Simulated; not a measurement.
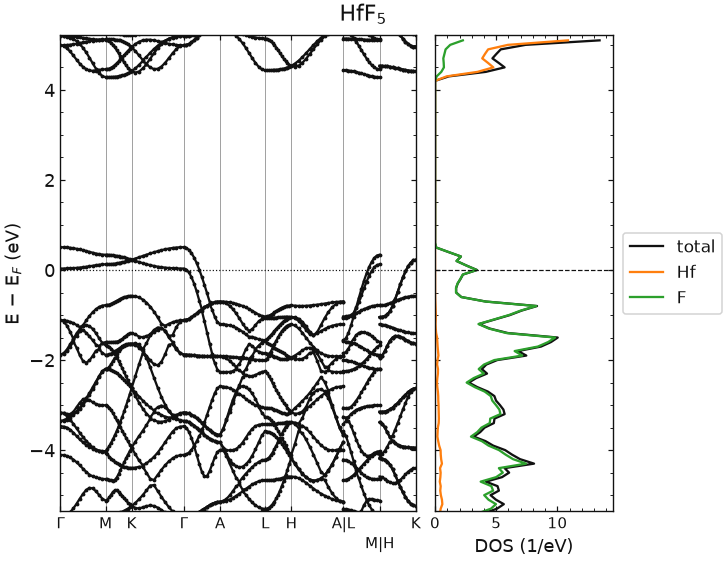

Band structure and density of states. Energies are counted from the Fermi level. The partial curves are projected on Löwdin-orthogonalised atomic shells.

Input of the run:

```
crystal:
  lattice:
    - [3.952418906, 0.0, 0.0]
    - [-1.976209453, 3.422895179, 0.0]
    - [0.0, 0.0, 4.2530391755]
  atoms:
    - { symbol: Hf, position: [0.0, 0.0, 0.5] }
    - { symbol: F, position: [0.3333333333, 0.6666666667, 0.2644571928] }
    - { symbol: F, position: [0.3333333333, 0.6666666667, 0.7355428072] }
    - { symbol: F, position: [0.6666666667, 0.3333333333, 0.7355428072] }
    - { symbol: F, position: [0.6666666667, 0.3333333333, 0.2644571928] }
    - { symbol: F, position: [0.0, 0.0, 0.0] }
basis:
  ecutwfc: 420
kpoints:
  mp_grid: { grid: [12, 12, 10] }
  band_path:
    path:
      - [[0.0, 0.0, 0.0], [0.5, 0.0, 0.0], [0.33333333, 0.33333333, 0.0], [0.0, 0.0, 0.0], [0.0, 0.0, 0.5], [0.5, 0.0, 0.5], [0.33333333, 0.33333333, 0.5], [0.0, 0.0, 0.5]]
      - [[0.5, 0.0, 0.5], [0.5, 0.0, 0.0]]
      - [[0.33333333, 0.33333333, 0.5], [0.33333333, 0.33333333, 0.0]]
    npoints: 14
hamiltonian:
  xc: pbe
scf:
  occupations: { method: gaussian, width: 0.1 }
  n_extra_bands: 15
output:
  forces: true
  stress: true
  eigenvalues: true
  populations: true
  dos: { projected: true, de: 0.02, nscf_kmesh: { grid: [15, 15, 12] } }
  bader: true
  write_density: true
  write_potential: true
  elf: true
  volumetric_format: npy
```

Command:
```bash
dft run input.yaml --threads 1 --pin off --max-ram 2560MiB --backend cpu --events-out ev --progress --plain --runs-dir out
```

> Metal, semiconductor or insulator?

A metal: 2 bands cross the Fermi level along this path.

> Which states dominate at the Fermi level?

By projected weight, the states within 0.3 eV of the Fermi level are F almost alone.

The structure is an invented one, so it need not be a known or stable phase. The electron count is odd and the run has no spin polarisation, so a magnetic state may lie lower. Spin-orbit coupling is left out, which matters for Hf.

Timing: the PBE single point behind this (6 atoms in its input) needed 81 s of wall time on one thread of Intel Xeon Platinum 8259CL (Skylake/Cascade Lake), with a peak memory of 0.63 GiB. The host was shared, so the time is rough. The program was a development build.
